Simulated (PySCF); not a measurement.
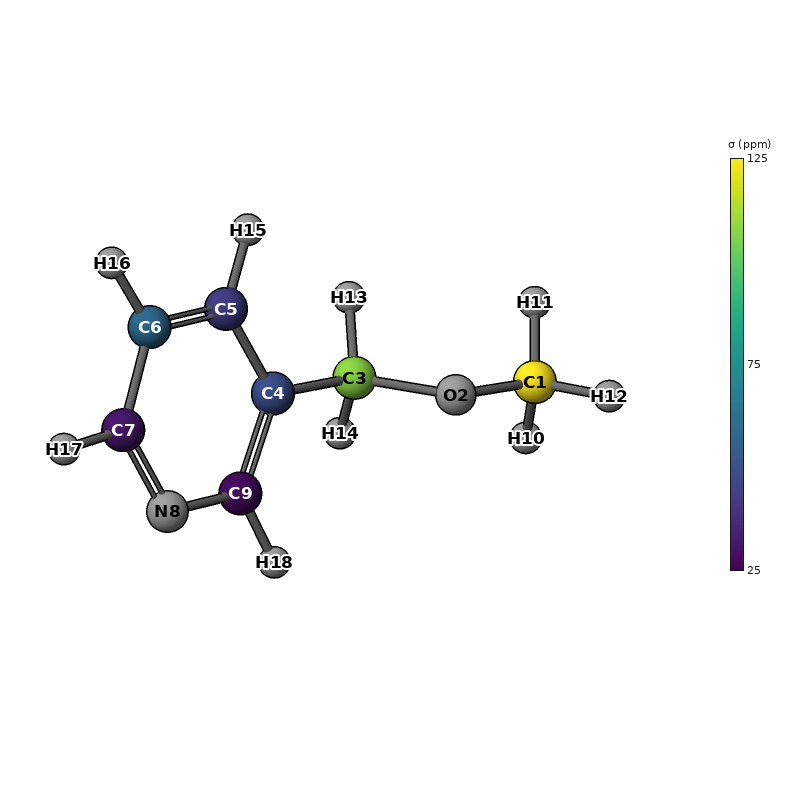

Atoms are coloured by their isotropic NMR shieldings (C only, the others grey). Geometry: an image of a reaction path computed with GFN2-xTB, not a minimum. Level of theory: GIAO PBE0/pcSseg-1 NMR shielding, non-relativistic, gas phase (PySCF 2.14.0).

Which C atom is the most shielded (lowest chemical shift)?

Answer. C1 (125.0 ppm).

Which C atom is the least shielded (highest chemical shift)?

Answer. C9 (28.4 ppm).

How wide is the range of C shifts?

Answer. 96.6 ppm.

Give the isotropic NMR shieldings of the C atoms atom by atom.

| atom | σ (ppm) |
| --- | --- |
| C1 | 125.0 |
| C3 | 107.8 |
| C4 | 48.8 |
| C5 | 43.3 |
| C6 | 59.1 |
| C7 | 31.7 |
| C9 | 28.4 |

The PBE0/pcSseg-1 NMR shielding run behind this (18 atoms in its input) took 43 s on one thread of Intel Xeon Platinum 8488C, with a peak memory of 0.88 GiB. The host was shared, so the time is rough.
